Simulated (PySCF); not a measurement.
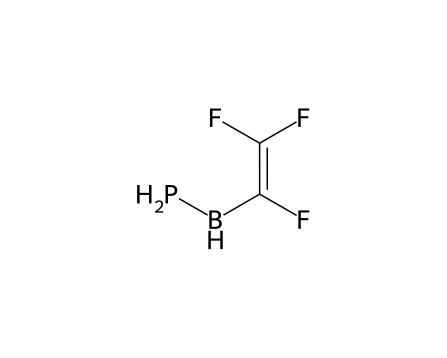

Figure drawn from computed geometries.

A structural formula.

Transcribe the drawing into SMILES.

FC(F)=C(F)BP

Give the formula, hydrogens included.

C2H3BF3P.

An optimisation with PBE0-D3(BJ)/def2-SVP gave a structure of which point group?

C1. Other conformers may differ.

Time and hardware: the PBE0-D3(BJ)/def2-SVP geometry optimisation behind this (10 atoms in its input) took 40 s of wall time on one thread of Arm Neoverse V1, with a peak memory of 0.49 GiB. The host was shared, so the time is rough.
